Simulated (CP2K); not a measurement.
# Core excitations of methylpyrazine at the N K edge

Methylpyrazine (C₅H₆N₂) as a free molecule: its N 1s excitations, computed by linear-response time-dependent DFT in CP2K (PBE with 45 % exact exchange, aug-cc-pVDZ basis) at a relaxed geometry; the core level is corrected by the GW2X method. Each line is drawn as a Gaussian of 0.5 eV full width. Dashed lines mark the ionisation thresholds.

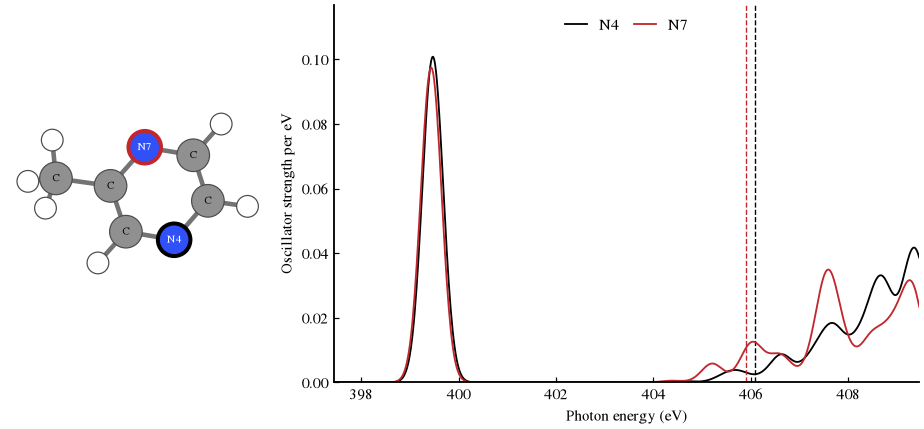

The first maxima lie at 399.4 eV for N7 (bonded to two C) and 399.5 eV for N4 (bonded to two C). Their ionisation energies agree to within 0.2 eV. Vibrations are left out, and the scale can be off by about 1 eV. Lines above the threshold stand for a continuum and depend on the basis set.

The run (CP2K, core-level spectrum, PBEh(45%), all-electron, C5H6N2, 13 atoms, basis aug-cc-pVDZ) took 60 s on 2 threads of Arm Neoverse N1, shared host.
